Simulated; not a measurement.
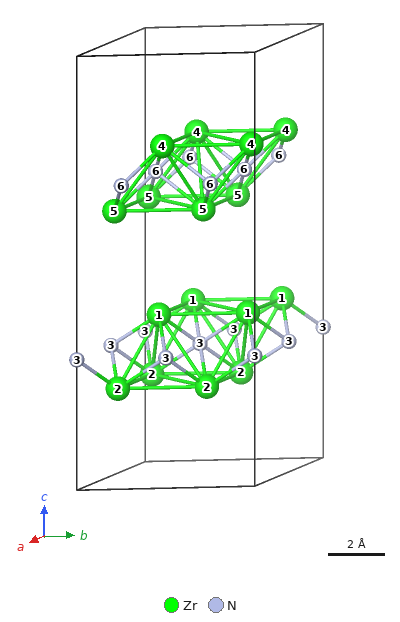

**Figure 1.** The structure as given in the input (ball-and-stick view of the 2 × 2 repeat of the cell, with the vacuum cut short, seen slightly off an axis; atoms are numbered from 1 in the order of the input). Near neighbours in the crystal (not all of them lie inside the picture): Zr has 3 N at 2.24 Å and 9 Zr at 3.11 to 3.22 Å; N has 6 Zr at 2.24 Å.

# Single-point calculation of Zr₂N

Zr₂N (slab, 6 atoms in the cell), computed with DFT PBE+D3(BJ), scalar-relativistic, plane waves, PAW, PAW set soft_1, no spin polarisation.

Figures and captions count atoms from 1; the log counts them from 0 in places.

### Input
```yaml
crystal:
  lattice:
    - [3.2174032579, 0.0, 0.0]
    - [-1.6087016289, 2.7863529556, 0.0]
    - [0.0, 0.0, 22.4910057656]
  atoms:
    - { symbol: Zr, position: [0.3333333333, 0.6666666667, 0.3110355738] }
    - { symbol: Zr, position: [0.6666666667, 0.3333333333, 0.2000799807] }
    - { symbol: "N", position: [0.0, 0.0, 0.2555577772] }
    - { symbol: Zr, position: [0.6666666667, 0.8333333333, 0.590947595] }
    - { symbol: Zr, position: [0.3333333333, 1.1666666667, 0.4799920019] }
    - { symbol: "N", position: [1.0, 1.5, 0.5354697984] }
basis:
  ecutwfc: 420
kpoints:
  mp_grid: { grid: [12, 12, 1] }
hamiltonian:
  xc: pbe
  pseudopotentials: { kind: paw, paw: { folder: soft_1 } }
  dispersion: d3bj
scf:
  occupations: { method: gaussian, width: 0.1 }
output:
  forces: true
  eigenvalues: true
  write_density: true
  write_potential: true
  elf: true
  volumetric_format: npy
efield:
  axis: 3
  dipole_correction: true
  ramp_width: 0.04
```

Launch command:
```bash
dft run input.yaml --threads 1 --pin off --max-ram 3072MiB --backend cpu --events-out ev --progress --plain --runs-dir out
```

### What the program printed
```
Engine: dft, aarch64-unknown-linux-gnu
Pseudopotentials: kind: paw
Pseudopotential: Zr, paw, valence charge 12, recommended cutoff 420 eV (normal), [file]
Pseudopotential: N, paw, valence charge 5, recommended cutoff 420 eV (normal), [file]
Functional definition: PBE
  parameter kappa = 0.804
  parameter beta = 0.06672455060314922
  exchange = pbe_x(kappa = kappa, mu = beta*pi^2/3)
  correlation = pbe_c(beta = beta)
Crystal: 6 atoms, lattice volume = 201.628 Å³
Basis set: ecut = 420 eV, 3987 PW (Γ), exchange–correlation on 48×48×320 points (8 copies of the dense FFT grid, shifted against one another)
Bands: 35, of which v1, the nominal top of the filled ones, is band 29 counted from 1 (28 counted from 0)
Symmetry: 2 space group operations
k-points: 43 of 144 (time reversal used)
Non-local potential: Zr, projectors of the file, l = 0: 3, l = 1: 2, l = 2: 2, l = 3: 1
Non-local potential: N, projectors of the file, l = 0: 2, l = 1: 2, l = 2: 1
PAW form: soft (Blöchl's): semilocal exchange-correlation on the pseudo side does not see the compensation charge
PAW one-centre angular grid: Zr, 590 points (default); XC on 64 Gauss nodes
PAW one-centre angular grid: N, 110 points (default); XC on 64 Gauss nodes
Initial density: superposition of atomic densities (neutral atoms: chi_scale 0, normalization atom)
Initial wavefunctions: pseudopotential atomic-orbital guess
Functional: x = pbe(κ = 0.804, μ = 0.2195149727645171), c = pbe(β = 0.06672455060314922)
SCF iter   1: F=—  HF=-17516.465420 eV  |F-HF|=—  |Δ(HF+E_count)|=         —  Δρ=8.39e-2  dr2=4.01e1  ethr=3.10e-3  p=-0.000 e·Å  D=-1.97e-6 V/Å  ΔV_dip=0.00 eV  dr2_dipole=3.81e-6  V_vac-E_F(+/−)=7.12/7.12 eV  ⟨swp⟩=7.0  Hψ=7200  notcnv=0
efield: sawtooth ramp at fractional position 0.8755 (placed from the atoms, in the widest stretch of the axis that holds none; the zero of the levels goes with the place), width 0.0400; the density the first Hamiltonian is built on has a dipole p = -0.000 e·Å; the dipole correction subtracts the counter field D = -1.97e-6 V/Å, which shifts the + side's vacuum level by +0.00 eV against the − side's; the planar-averaged density in the ramp window peaks in size at 2.8e-6 e/Å³
preconditioner: auto → LDOS  [metal: Δε(μ)=0.007 eV  Ē_g=6.204 eV  σ=0.100 eV  W_gap=0.04  n_scr=14 (ndim 8)  ℏωp=12.3 eV  f_vac=0.408  D(μ)=9.10/eV (n_scr^D=98)  β→1.0]
SCF iter   2: F=—  HF=-17509.533395 eV  |F-HF|=—  |Δ(HF+E_count)|=    6.93e0  Δρ=2.73e-2  dr2=1.81e0  ethr=3.10e-3  p=0.000 e·Å  D=4.14e-4 V/Å  ΔV_dip=-0.01 eV  dr2_dipole=8.27e-3  V_vac-E_F(+/−)=5.03/5.03 eV  ⟨swp⟩=4.9  Hψ=4198  notcnv=0  defer=26
SCF iter   3: F=—  HF=-17509.522830 eV  |F-HF|=—  |Δ(HF+E_count)|=   1.06e-2  Δρ=1.18e-2  dr2=3.46e-1  ethr=3.10e-3  p=-0.000 e·Å  D=-8.37e-5 V/Å  ΔV_dip=0.00 eV  dr2_dipole=2.79e-3  V_vac-E_F(+/−)=4.67/4.67 eV  ⟨swp⟩=3.1  Hψ=3174  notcnv=0  defer=28
SCF iter   4: F=—  HF=-17509.439831 eV  |F-HF|=—  |Δ(HF+E_count)|=   8.30e-2  Δρ=5.16e-3  dr2=9.02e-2  ethr=5.96e-4  p=-0.000 e·Å  D=-4.59e-5 V/Å  ΔV_dip=0.00 eV  dr2_dipole=1.14e-4  V_vac-E_F(+/−)=4.53/4.53 eV  ⟨swp⟩=3.4  Hψ=3118  notcnv=0  defer=29
SCF iter   5: F=—  HF=-17509.429784 eV  |F-HF|=—  |Δ(HF+E_count)|=   1.00e-2  Δρ=1.49e-3  dr2=1.52e-2  ethr=1.56e-4  p=0.000 e·Å  D=1.49e-5 V/Å  ΔV_dip=-0.00 eV  dr2_dipole=4.95e-5  V_vac-E_F(+/−)=4.51/4.51 eV  ⟨swp⟩=2.9  Hψ=2920  notcnv=0  defer=28
SCF iter   6: F=—  HF=-17509.429232 eV  |F-HF|=—  |Δ(HF+E_count)|=   5.51e-4  Δρ=3.22e-4  dr2=2.80e-4  ethr=2.62e-5  p=0.000 e·Å  D=4.69e-5 V/Å  ΔV_dip=-0.00 eV  dr2_dipole=1.28e-5  V_vac-E_F(+/−)=4.50/4.50 eV  ⟨swp⟩=1.5  Hψ=1868  notcnv=0  defer=28
SCF iter   7: F=—  HF=-17509.429346 eV  |F-HF|=—  |Δ(HF+E_count)|=   1.14e-4  Δρ=1.36e-4  dr2=7.00e-5  ethr=4.83e-7  p=0.000 e·Å  D=3.08e-5 V/Å  ΔV_dip=-0.00 eV  dr2_dipole=3.03e-7  V_vac-E_F(+/−)=4.48/4.48 eV  ⟨swp⟩=2.6  Hψ=2817  notcnv=0  defer=28
SCF iter   8: F=—  HF=-17509.429235 eV  |F-HF|=—  |Δ(HF+E_count)|=   1.11e-4  Δρ=5.75e-5  dr2=1.93e-5  ethr=1.21e-7  p=0.000 e·Å  D=2.03e-5 V/Å  ΔV_dip=-0.00 eV  dr2_dipole=9.66e-8  V_vac-E_F(+/−)=4.47/4.47 eV  ⟨swp⟩=2.7  Hψ=2942  notcnv=0  defer=28
SCF iter   9: F=—  HF=-17509.429235 eV  |F-HF|=—  |Δ(HF+E_count)|=   4.74e-8  Δρ=2.11e-5  dr2=1.66e-6  ethr=3.32e-8  p=0.000 e·Å  D=4.97e-6 V/Å  ΔV_dip=-0.00 eV  dr2_dipole=9.15e-8  V_vac-E_F(+/−)=4.46/4.46 eV  ⟨swp⟩=2.1  Hψ=2012  notcnv=0  defer=28
SCF iter  10: F=—  HF=-17509.429235 eV  |F-HF|=—  |Δ(HF+E_count)|=   3.92e-7  Δρ=1.08e-5  dr2=3.43e-7  ethr=2.86e-9  p=0.000 e·Å  D=2.00e-6 V/Å  ΔV_dip=-0.00 eV  dr2_dipole=8.39e-9  V_vac-E_F(+/−)=4.46/4.46 eV  ⟨swp⟩=2.3  Hψ=2713  notcnv=0  defer=28
SCF iter  11: F=-17509.429235 eV  HF=-17509.429235 eV  |F-HF|=5.77e-9  |Δ(HF+E_count)|=   3.60e-8  Δρ=3.41e-6  dr2=2.43e-8  ethr=1.72e-10  p=-0.000 e·Å  D=-2.58e-7 V/Å  ΔV_dip=0.00 eV  dr2_dipole=5.65e-10  V_vac-E_F(+/−)=4.46/4.46 eV  ⟨swp⟩=20.2  Hψ=13997  notcnv=0
WARN: efield: at this solve's end the planar-averaged density reaches 1.21e-5 e/Å³ inside the ramp window [0.8311, 0.9600] (bound 1e-5 e/Å³), and -2.10e-6 e/Å³ on another of its planes; the window's nearer edge stands 5.40 Å from this solve's nearest atom along the axis. Its work functions, free energy, forces, stress, dipole, levels and responses can be off, and this figure does not tell by how much. A short vacuum, a low `basis.ecutwfc` or `basis.ecutrho_ratio` and negative occupations (`scf.occupations.method`) can put density there. See the manual's quickstart, § The vacuum guard
SCF 1 converged in 11 iterations: F = -17509.429235 eV  dr2 = 2.43e-8
  greatest PAW one-centre occupation: 0.997 electrons in one spin orbital (limit 2), on the Zr atom at site 1 (counted from 0), in its partial waves of l = 0
```

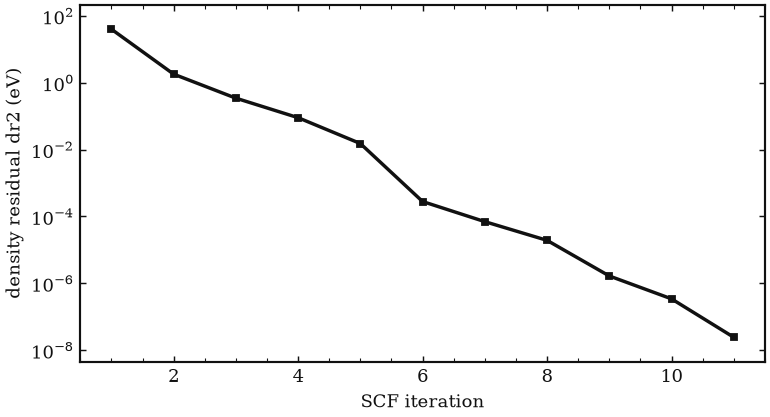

**Figure 2.** Convergence of the self-consistent field: density residual dr2 against the SCF iteration. The residual falls at every step.

```
WARN: The output density's exchange-correlation potential varies sharply where the density is thin. Do not read a vacuum level from v_tot or v_xc, or from such a field of the output density. On a cell that repeats whose density bears no net charge and no dipole along the vacuum's axis use v_es (v_loc + v_h of the components); under efield.dipole_correction with no amplitude use v_es + v_field, which holds any external_charges[].barrier, or the levels of the report's work_function block, which leave it out; under a non-zero efield.amplitude the vacuum is tilted and has no level; on a cell that repeats and bears such a dipole with no correction it is tilted too, and efield.dipole_correction with no amplitude gives each side of its ramp a level where efield: is served; in a cell that repeats whose density bears a net charge (total_charge, or a fill off its count) it is curved and has none; of a slab under crystal.periodic whose density bears no net charge use v_es, which has a level on each side, short of where the two are joined; of another it falls or rises all the way out and has none; of a slab beside external_charges read slab_vacuum_level instead, which it has where they leave it neutral. The grid or the basis barely resolves most such structure, and the values can differ between equally converged runs; as a rule a tighter scf.convergence.dr2_threshold does not remove it. Where the density itself ripples (under the LDA too) a higher basis.ecutwfc lessens it. The files hold the spikes' plane waves up to the density's cutoff. Files: v_tot_of_output_density and the like, and their columns of v_z.tsv (output.write_potential); v_xc_of_output_density and the like, and their columns of v_comp_z.tsv (output.write_potential_components). Measured: with its Gaussian average of σ = 0.25 Å subtracted twice, the exchange-correlation potential is over 0.1 eV at 1850 of the grid points where the equally averaged density (valence and model cores) is under 1e-3 e/Å³, and 0.595 eV at the most among them, at an averaged density of 7.4e-7 e/Å³. The input density's (outcome.potential() and, of a run that writes arrays, v_tot and v_xc) is over 0.1 eV, so measured, at 1 points of its own thin density, 0.124 eV at the most. See output.write_potential in the manual, Limitations
SCF converged after 11 iterations
Free energy (F): -17509.429235 eV
Harris-Foulkes:  -17509.429235 eV  (|F-HF|=5.77e-9)
Internal energy: -17509.385599 eV  (E = F + TS)
E sigma→0 (E₀):  -17509.407417 eV
Entropy (-TS):   -0.043636 eV (-7.273 meV/atom)
Fermi energy:    5.199207 eV
Dipole field:    D = -0.000032 V/Å  (p = -0.000036 e·Å, saw-weighted, corrected)
Work function:   Φ+ = 4.4597 eV   Φ− = 4.4590 eV
Levels:          The Fermi level and band energies are counted from a zero that moves with the ramp; work functions are not
Vacuum region:   at the solve's end the planar-averaged density reaches 1.21e-5 e/Å³ inside the ramp window [0.8311, 0.9600] (bound 1e-5 e/Å³), and -2.10e-6 e/Å³ on another of its planes
--- Per-component energies (eV) ---
  E_band       = -879.716525
  E_kinetic    = 1524.952925
  E_local      = -33100.686503  (includes V_loc(G=0)·N_el)
  E_nonlocal   = 367.235957
  E_hartree    = 15814.588539
  E_xc         = -738.799887
  E_vxc        = -883.518630  (∫ρ·V_xc dr)
  E_paw        = -12110.856981  (= ΣΔE_a)
  E_vpaw       = -416.861100  (= ΣTr[D̂ρ^β])
  E_aug_tail   = 0.001607  (compensation charges beyond the density's cutoff)
  E_efield     = 0.000000  (sawtooth field / dipole correction)
  E_vefield    = 0.000000  (∫n·V_field dr)
  E_ewald      = 10736.115290
  E_disp       = -1.936546  (pairwise vdW)
  E_smearing   = -0.043636  (= −TS)
  E_closure    = 0.000000  (closes the sum)
  Σ components = -17509.429235   (vs F -17509.429235, Δ=0.00e0)
--- Forces (eV/Å), atoms counted from 1 ---
  atom   1  Zr     0.00471325     0.00272119     1.28710373
  atom   2  Zr    -0.02673898    -0.01543776    -0.06809268
  atom   3  N      0.02203151     0.01271990     0.03825668
  atom   4  Zr    -0.02673923    -0.01543790     0.06811567
  atom   5  Zr     0.00471323     0.00272119    -1.28713034
  atom   6  N      0.02203275     0.01272062    -0.03824719
  max |Σ_I F_I| component: 1.25e-5 eV/Å
--- Band table (eV; the first three rows and the last of 43) ---
  k-point 0: bands = ["-44.0143", "-44.0134", "-43.8972", "-43.8965", "-22.6369", "-22.6236", "-21.8190", "-21.8014", "-21.6658", "-21.6651", "-21.6470", "-21.6455", "-21.5738", "-21.5737", "-21.5688", "-21.5678", "-10.1243", "-10.1150", "-1.3799", "-1.3365", "0.2200", "0.2221", "0.2233", "0.2235", "2.6665", "3.7124", "4.1329", "5.0203", "5.1068", "5.6697", "5.6822", "5.6918", "5.7005", "6.8535", "6.9691"]
  k-point 1: bands = ["-44.0061", "-44.0053", "-43.8925", "-43.8918", "-22.6215", "-22.6091", "-21.8343", "-21.8181", "-21.7002", "-21.6999", "-21.6774", "-21.6768", "-21.6189", "-21.6187", "-21.5777", "-21.5776", "-10.0929", "-10.0850", "-1.2304", "-1.1901", "0.0458", "0.0696", "0.2445", "0.2445", "2.8481", "3.8835", "4.1537", "5.0340", "5.1444", "5.2173", "5.2799", "5.8339", "5.8344", "6.5074", "6.8622"]
  k-point 2: bands = ["-43.9834", "-43.9826", "-43.8799", "-43.8793", "-22.5821", "-22.5726", "-21.9335", "-21.9249", "-21.7758", "-21.7727", "-21.7389", "-21.7343", "-21.7251", "-21.7251", "-21.5964", "-21.5963", "-10.0197", "-10.0151", "-0.8665", "-0.8313", "-0.2742", "-0.2261", "0.2910", "0.2910", "3.1582", "4.0970", "4.1734", "4.5072", "4.5301", "5.0992", "5.5242", "6.2331", "6.2338", "6.2852", "6.6670"]
  k-point 42: bands = ["-43.8785", "-43.8777", "-43.8386", "-43.8382", "-22.6652", "-22.6621", "-22.4645", "-22.4597", "-22.0330", "-22.0264", "-21.8950", "-21.8934", "-21.8485", "-21.8352", "-21.6841", "-21.6827", "-9.9025", "-9.9004", "-1.0808", "-1.0367", "0.1575", "0.1585", "0.2918", "0.3012", "2.7311", "2.7366", "4.7979", "5.5301", "5.5494", "6.2755", "6.5632", "6.8392", "6.9175", "7.6045", "7.6970"]
```

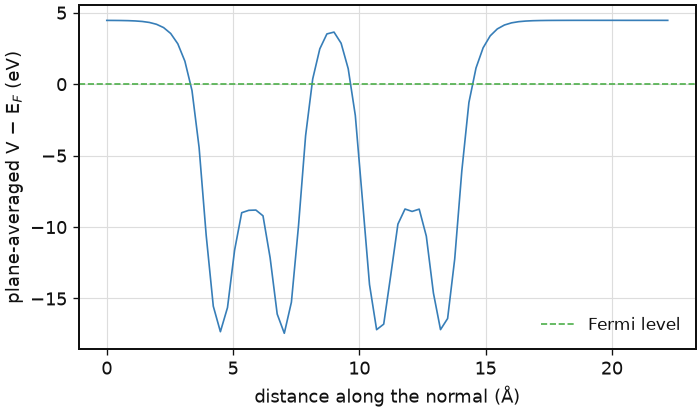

**Figure 3.** Plane average of the electrostatic potential energy of an electron across the cell, from the Fermi level. The vacuum level lies 4.46 eV above the Fermi level.

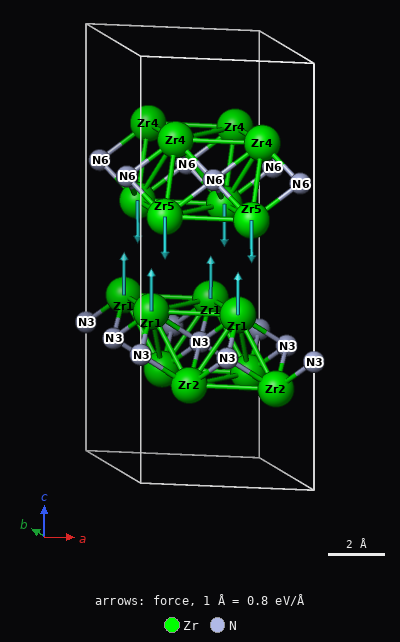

**Figure 4.** Forces on the atoms as teal arrows (ball-and-stick view of the 2 × 2 repeat of the cell, with the vacuum cut short, seen slightly off an axis; atoms are numbered from 1 in the order of the input); the smallest are left out. The largest act on Zr1, Zr5 (1.29 eV/Å). The geometry is not a stationary point of this energy.

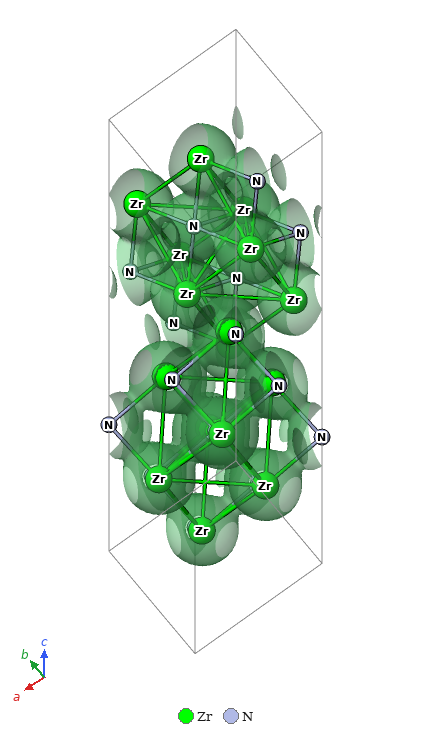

**Figure 5.** Isosurface of the valence charge density (pseudo) at 0.4 e/Å³ (green), seen at an oblique angle. Sticks mark near contacts. At this value the density is joined into sheets; it holds about 80 % of the electrons treated as valence (semicore included). It is pinched off along the Zr–Zr (3.11 Å) and Zr–Zr (3.22 Å) contacts. On the grid the lowest density along these lines, outside the cores, is 0.51 e/Å³ (Zr–N, 2.24 Å), 0.19 e/Å³ (Zr–Zr, 3.11 Å) and 0.18 e/Å³ (Zr–Zr, 3.22 Å). In a PAW calculation such maps are meaningful between the atoms, not at the nuclei.

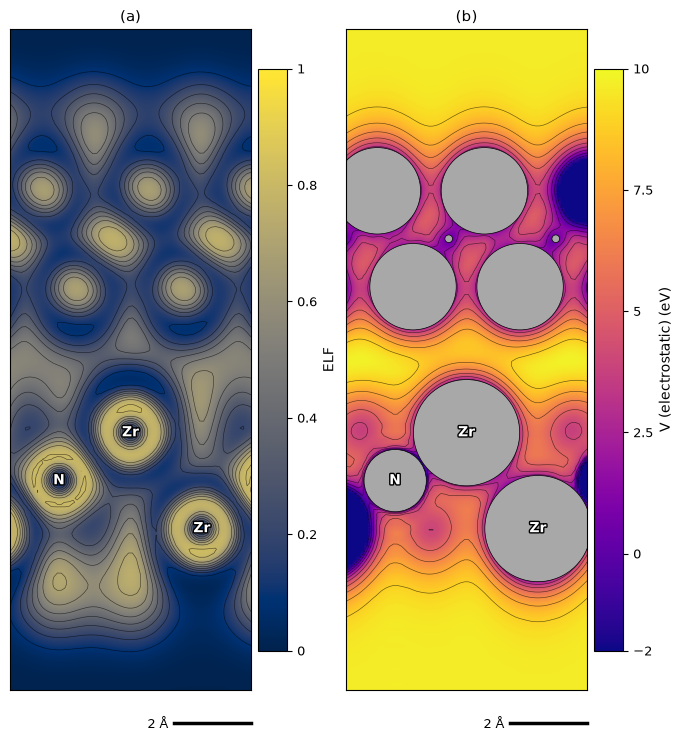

**Figure 6.** (a) ELF; (b) electrostatic potential energy of an electron on the (110) plane of the calculation cell, a cut from vacuum to vacuum. Grey discs, where drawn, cover atomic cores. Zr–N (2.24 Å): the ELF peaks at about 0.80 in the valence shell of N, 0.6 Å from its nucleus, and drops to about 0.20 between the two atoms; no shared pair; the contact is polar. Zr–Zr (3.11 Å): the ELF is about 0.15 at the midpoint; no localised pair between them. The strong features right at Zr lie inside the PAW spheres (semicore, d or f shells) and say nothing about bonding.

### Summary

- outcome: converged
- electrons treated: 58
- free energy: −17509.4292 eV
- work function, top face: 4.46 eV
- work function, bottom face: 4.46 eV
- Fermi energy: 5.199 eV
- gap on the k-point mesh: none (metallic)
- work function (upper face): 4.46 eV
- largest force (length of the vector): 1.287 eV/Å
- hardware: 1 thread of Arm Neoverse V2, 24 GiB of memory available, shared host
- wall time: 34 s
- peak memory: 0.5 GiB

### Notes

The program warns: the density in the vacuum is higher than it should be, so vacuum levels may be off; the exchange-correlation potential is rough where the density is thin.
